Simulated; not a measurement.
Consider LaBi (honeycomb monolayer).

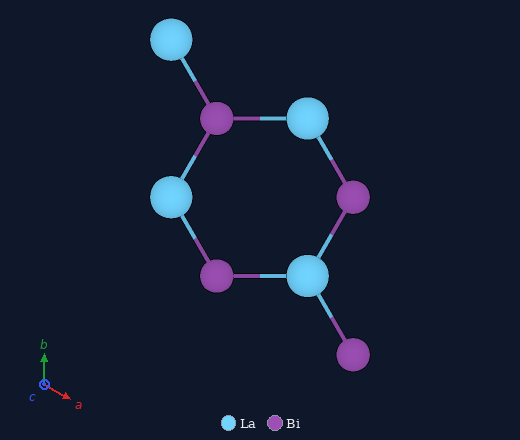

The structure (lanthanum blue, bismuth purple). 2×2×1 cells are drawn.

The cell holds 2 atoms: 1 La and 1 Bi. Its edges and angles: a = 5.405 Å, b = 5.405 Å, c = 23.200 Å, α = 90.0°, β = 90.0°, γ = 120.0°. Vacuum lies along c.

```
La Bi
1.0
     5.40528    0.00000    0.00000
    -2.70264    4.68111    0.00000
     0.00000    0.00000   23.20000
La Bi
1 1
Direct
  0.33333 0.66667 0.49958
  0.66667 0.33333 0.50042
```

The structure was relaxed with PBE. The runs that relaxed it are not among those shown. Spin-orbit coupling is left out unless a run names it. PAW set soft_2, made with PBE.

Gaps computed with an electronic-structure code without a self-energy: PBE 1.27 eV, PBE+SOC 1.01 eV, HSE06 1.93 eV and PBE0 2.58 eV.

**Question.** Estimate the G0W0@PBE gap with 3×3×1 mesh, 780 empty bands, screening to 70 eV, default PAW files.

About 2.69 eV: on its mesh the run moves the gap from 1.28 eV by +1.42 eV, and the mesh misses the edges by 0.02 eV. Among the scalar-relativistic levels given, PBE0 is nearest (−0.11 eV). Spin-orbit coupling is not in that value; its −0.26 eV at the PBE level would bring it to about 2.43 eV. Bands and cutoff are finite, so the gap is not at the basis limit. The miss can reach some tenths of an eV and take either sign; the mesh is an error of its own. Where an edge is built on 6p states of lead, bismuth or thallium, scalar-relativistic gaps usually stand too wide, by a few tenths to over one eV. Empty 4f levels lie among the conduction bands. Their place in the start is unsure; it enters the screening, and the edge itself where they lie low. The mesh in the plane is coarse for a sheet; gap and any exciton binding can still move on denser ones. The many-body steps are scalar-relativistic: spin-orbit coupling is not in them.

Wall times in the study that this comes from, which may hold more runs than are used here (LaBi, 2 atoms, cutoff 420 eV), all on 4 threads of Arm Neoverse V1, shared host:

| run | level | k-mesh | empty bands | screening cutoff | frequencies | wall time |
| --- | --- | --- | --- | --- | --- | --- |
| SCF and bands | PBE | 3×3×1 | – | – | – | 5.2 s |
| G0W0 | PBE | 3×3×1 | 780 | 70 eV | contour deformation | 5 min |
| SCF and bands | HSE06 | 3×3×1 | – | – | – | 61 s |
| SCF and bands | PBE, spin-orbit | 6×6×1 | – | – | – | 40 s |
| SCF and bands | PBE0 | 3×3×1 | – | – | – | 58 s |

[Paths, hosts, dates, memory and timing lines, banners, echoed tables and standing remarks are left out of the program output.]

[Logs are printed without paths, hosts, clocks, repeated set-up lines and the standing remarks that a program may print on its own settings, such as how far it seeks lower states.]

[Runs of the session that timed out or met a known fault of the program may be left out.]

[Cells called generated may have been cut or substituted from an entry of the Crystallography Open Database or the Materials Project.]

[Hosts, paths, dates, database ids (printed as entryN), source tags and the programs' standing remarks are cut or masked in the printed files.]
